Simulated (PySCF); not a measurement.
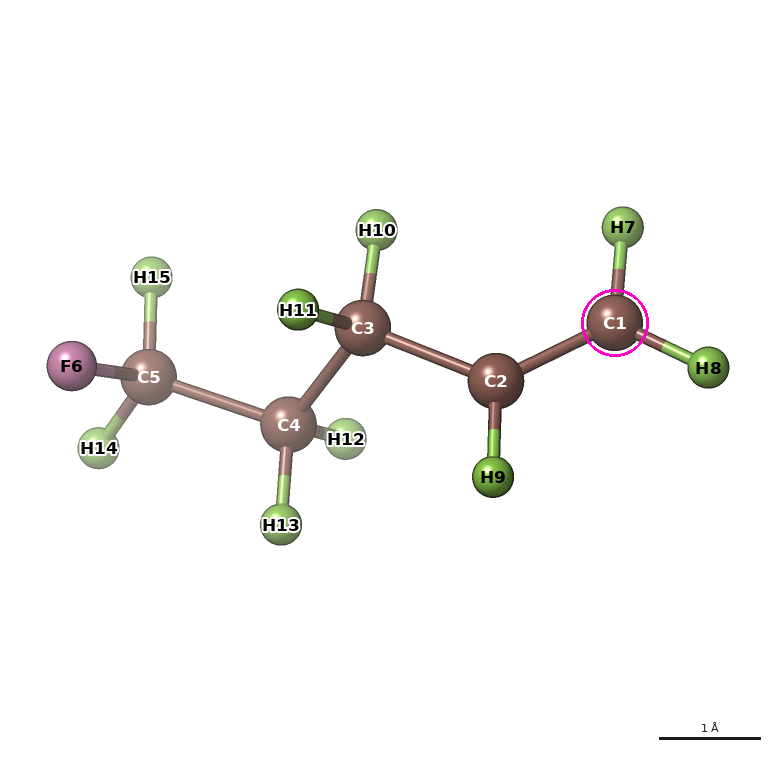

Orthographic view. Distant atoms are faded towards the background colour. The computed structure is the end point of a PBE0-D3(BJ)/def2-SVP optimisation. No frequency run is at hand to confirm it as a minimum.

Q: Name the neighbours of the circled atom.

A: The circled atom is C1; it is bonded to C2, H7, H8.

Q: Of C3 and C4, which is nearer the viewer?

A: C3; the bond to C4 points away from the viewer, so it looks shorter than its 1.53 Å.

Q: Which two atoms are farthest apart in space?

A: H8 and H14, 6.63 Å.

Q: What is the shortest path along bonds from the circled atom to C4?

A: C1–C2–C3–C4, 3 bonds; through space the two are 3.59 Å apart.

The PBE0-D3(BJ)/def2-SVP geometry optimisation behind this (15 atoms in its input) took 23 s of wall time on one thread (processor not recorded).
